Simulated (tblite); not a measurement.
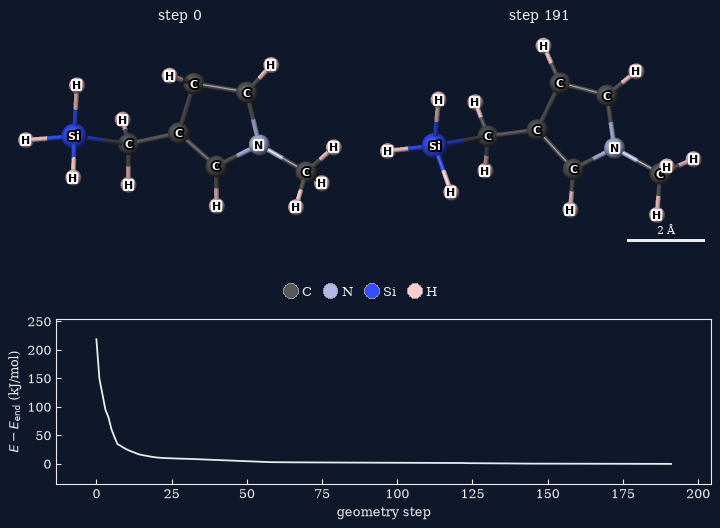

First and last geometry of a relaxation of C6H11NSi (charge +1, multiplicity 2), with the history of the run. Style: ball-and-stick. Shown at a tilt.

These are results of GFN2-xTB geometry optimisation, gas phase (tblite 0.8.0), not measurements. 

**What do the curves and the structures tell?**

It converged. The largest move after the best rigid fit is that of an H atom, 1.45 Å. By element the largest moves are H 1.45 Å, Si 0.34 Å, C 0.29 Å, N 0.15 Å. Among the contacts that change: C–Si 1.869 → 2.021 Å, C–C 1.486 → 1.357 Å, C–C 1.309 → 1.421 Å, C–N 1.427 → 1.324 Å. Bond angles that change, for instance: C–C–H 106.9° → 127.0°, C–C–H 110.4° → 125.8°, C–Si–H 112.6° → 103.9°. Among other motions, torsion angles change about C–N by about 55°, C–C by about 30°. After 191 geometry steps the energy has fallen by 218.8 kJ/mol.

Time and hardware: the GFN2-xTB geometry optimisation behind this (19 atoms in its input) took 1.2 s on one thread of Arm Neoverse V2, with a peak memory of 0.18 GiB. The host was shared with other jobs.
